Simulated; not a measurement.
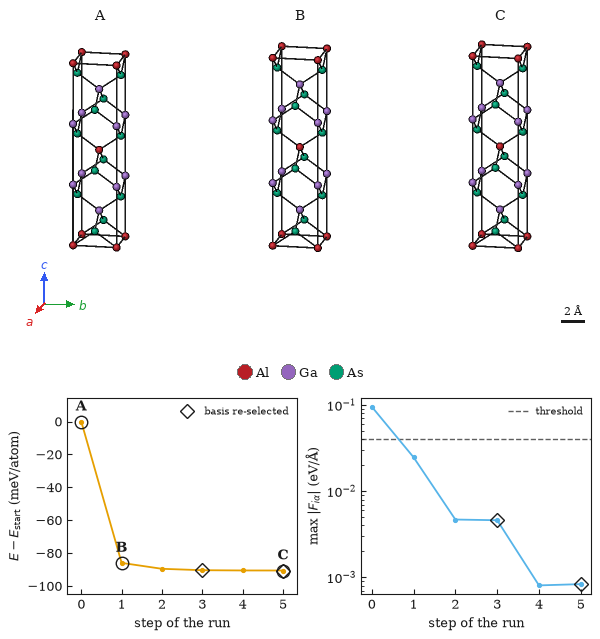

Frames of a relaxation of crystalline AlGa2As3 (a generated structure, set up in I-4m2) (coarse preliminary run), marked on the history of the run. The picture is a ball-and-stick view of the conventional cell (2 times the calculation's cell), seen slightly off an axis. Lengths and directions refer to the drawn axes.

Method: DFT PBE, scalar-relativistic, plane waves, PAW. (plane-wave cutoff 420 eV; k-point mesh 6 × 6 × 6; occupations gaussian; smearing width 0.1 eV; no spin polarisation; cell and atoms relaxed; force threshold 0.04 eV/Å; at most 70 steps)

### What happens along the run?

After 3 accepted moves (5 points after the start) the energy has fallen by 90.5 meV per atom. The largest force component goes from 0.096 to 0.00083 eV/Å. The pressure goes from 11.20 to 0.02 GPa. At 2 points the geometry stayed and the basis and grid were re-selected for the new cell (energy shift of 0.8 meV per atom at most each time). The largest moves relative to the cell, 0.010 Å, are those of As atoms. Largest moves by element: As 0.010 Å, Ga 0.002 Å. Al stays in place. The drawn cell changes as follows: a = b 3.884 → 4.064 Å (+4.6 %), c 16.480 → 17.171 Å (+4.2 %); the volume changes by +14.0 %. Among the contacts that change: As–Ga 2.379 → 2.490 Å, Al–As 2.379 → 2.480 Å. The space group stays I-4m2 (No. 119). Cost: 47 s on 1 thread of Intel(R) Xeon(R) 6975P-C (Granite Rapids), on a shared host, peak memory 0.49 GiB. Energy changes below include the shifts from bases selected anew. From step 0 to 1: volume +10.8 %, energy −85.9 meV per atom. From step 1 to 5: volume +2.9 %, energy −4.6 meV per atom.
